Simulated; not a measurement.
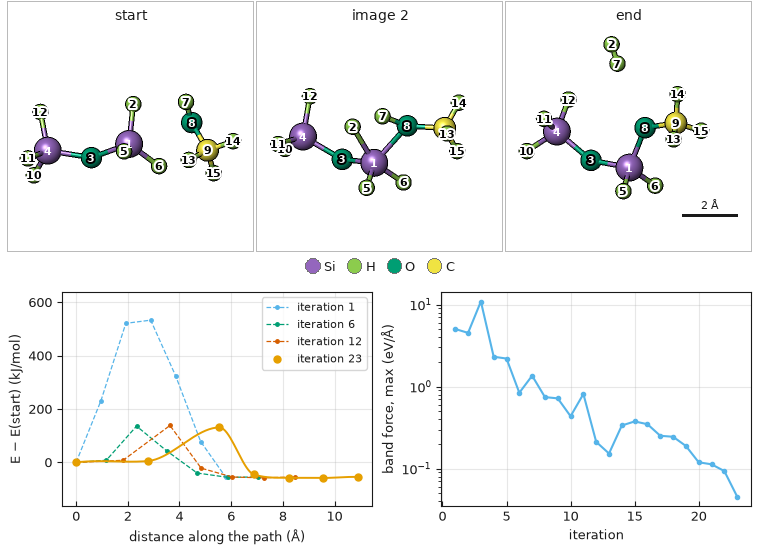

A nudged-elastic-band calculation for CH10O2Si2, made up at the start of Si2H6O and CH$_{4}$O. Images are numbered from 0 (start) to 6 (end). The plot follows the band through its iterations. The picture is a ball-and-stick view, seen at a tilt.

Level of theory: RKS PBE0-D4/def2-SVP.

Input file:
```yaml
crystal:
  periodic: [false, false, false]
  atoms:
    - {symbol: Si, position_ang: [-0.225284, -0.298274, -0.361907]}
    - {symbol: H, position_ang: [0.980129, -0.845659, -1.032519]}
    - {symbol: O, position_ang: [-1.366661, -0.043465, -1.525828]}
    - {symbol: Si, position_ang: [-1.687895, 0.675172, -2.950388]}
    - {symbol: H, position_ang: [0.059459, 1.017845, 0.267977]}
    - {symbol: H, position_ang: [-0.836126, -1.247327, 0.593150]}
    - {symbol: H, position_ang: [2.415144, -0.340816, 1.302808]}
    - {symbol: O, position_ang: [1.600767, -0.778233, 1.562297]}
    - {symbol: C, position_ang: [1.204081, -0.294018, 2.829666]}
    - {symbol: H, position_ang: [-3.042895, 0.265062, -3.395695]}
    - {symbol: H, position_ang: [-1.648058, 2.156684, -2.811731]}
    - {symbol: H, position_ang: [-0.691378, 0.272013, -3.980115]}
    - {symbol: H, position_ang: [1.003937, 0.783113, 2.812925]}
    - {symbol: H, position_ang: [1.953438, -0.510315, 3.598175]}
    - {symbol: H, position_ang: [0.281341, -0.811683, 3.091087]}
basis:
  gaussian: {orbitals: def2-SVP}
hamiltonian: {xc: pbe0, dispersion: d4}
neb:
  images: 5
  climbing: true
  max_iterations: 40
  initial_path: idpp
  final_atoms:
    - {symbol: Si, position_ang: [-1.258278, -0.015068, 0.782322]}
    - {symbol: H, position_ang: [2.826700, -0.199650, -1.317197]}
    - {symbol: O, position_ang: [-1.674554, 0.011716, -0.783956]}
    - {symbol: Si, position_ang: [-1.114969, 0.263959, -2.303901]}
    - {symbol: H, position_ang: [-1.586538, 1.283818, 1.427890]}
    - {symbol: H, position_ang: [-1.995317, -1.117484, 1.448653]}
    - {symbol: H, position_ang: [2.206560, -0.242552, -0.901884]}
    - {symbol: O, position_ang: [0.359065, -0.264222, 0.852625]}
    - {symbol: C, position_ang: [1.115949, -0.197587, 2.038780]}
    - {symbol: H, position_ang: [-2.289467, 0.428057, -3.194538]}
    - {symbol: H, position_ang: [-0.278737, 1.491014, -2.352846]}
    - {symbol: H, position_ang: [-0.308501, -0.898178, -2.752919]}
    - {symbol: H, position_ang: [0.942941, 0.742169, 2.575811]}
    - {symbol: H, position_ang: [2.172809, -0.253254, 1.772972]}
    - {symbol: H, position_ang: [0.882340, -1.032639, 2.708091]}
```

Command:
```bash
dft run in.yaml --threads 8 --pin off --events-out ev --progress --plain --max-ram 19148MiB
```

### Judge this run.

The run is converged, with reservations. The band converged in 23 iterations. The largest component of the band force went from 5 to 0.046 eV/Å. The climbing image converged on the top of the path. Its curvatures weren't checked. The largest force component is 0.62 eV/Å at the start and 0.81 eV/Å at the end; an end with forces this large is no minimum, and the barrier measured from it can be far off. The first iteration put the highest image at 533.0 kJ/mol. The energy climbs by 131.1 kJ/mol to image 2 and then falls by 185.7 kJ/mol, so the end point sits at −54.6 kJ/mol. Image 5 lies below both ends, at −58.2 kJ/mol, so an end isn't at the bottom of its valley.

Limits of the set-up: the start holds two separate molecules, 2.7 Å apart at their closest, whose relative position is a soft coordinate.

The run took 2.4 min on 8 threads of Arm Neoverse V2 (shared host).
